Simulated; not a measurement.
```xyz
8
charge 0, multiplicity 1
C     0.0437    0.0919   -0.0612
Si    0.7551    1.5362   -0.9089
C    -0.4343   -0.8784    0.5084
Mg   -1.2270   -2.4879    1.4546
H    -0.3279    2.3518   -1.5151
H     1.5059    2.3734    0.0611
H     1.6813    1.0890   -1.9802
H    -1.8882   -3.8306    2.2441
```

What structure does this define?

It has 8 atoms: 2 carbon, 4 hydrogen, 1 magnesium and 1 silicon (C2H4MgSi). Coordination: 2 C linear; 1 Si tetrahedral; 1 Mg linear.

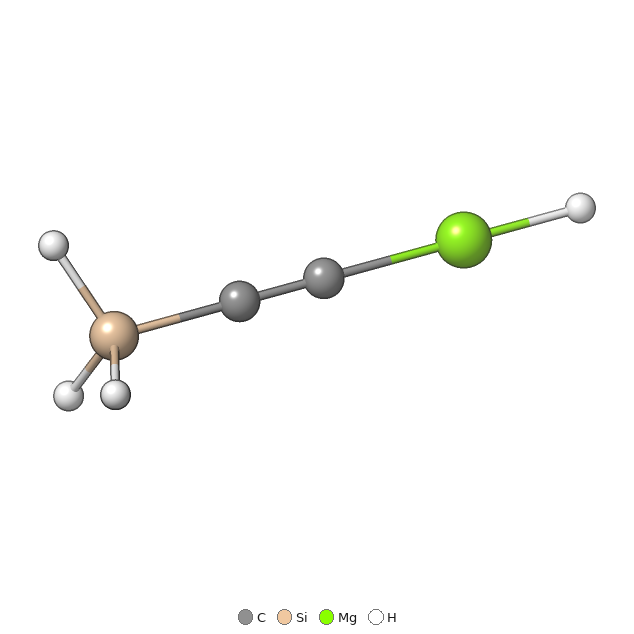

Figure made from data computed with an electronic-structure code.

Run time: the B3LYP-D4/def2-TZVPP run behind this (8 atoms in its input) took 4.3 s on 2 threads of Intel Xeon Platinum 8175M. The host was shared with other jobs. The program was a development build.
